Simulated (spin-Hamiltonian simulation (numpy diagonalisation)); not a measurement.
# Powder EPR of Mo⁵⁺ at 9.5 GHz

A spin Hamiltonian for Mo⁵⁺, solved numerically at 9.5 GHz and averaged over a powder, gives this EPR spectrum. It is a simulation with set parameters, not a fit to a sample.

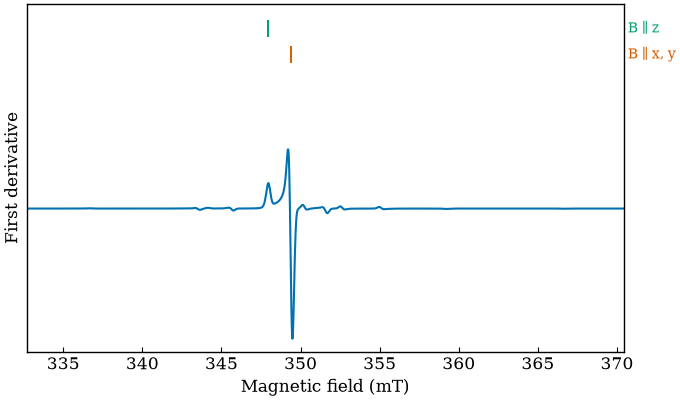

Parameters: spin S = 1/2; g⊥ = 1.9425 and g∥ = 1.9507; A⊥(⁹⁵Mo) = 61.6 MHz and A∥(⁹⁵Mo) = 204 MHz; line width 0.24 mT from peak to peak.

The marks above the curve show where single crystallites absorb with the field along the named axis, hyperfine splitting left out. The main signal is spread out because g depends on direction. It starts near 348.0 mT, where crystallites with the axis of largest g (1.9507) along the field absorb, and ends near 349.4 mT (g = 1.9425). A quarter of molybdenum atoms have a nuclear spin (⁹⁵Mo and ⁹⁷Mo, both 5/2), and the splitting of up to 7.5 mT a step puts their lines on both sides of the strong signal of the rest.
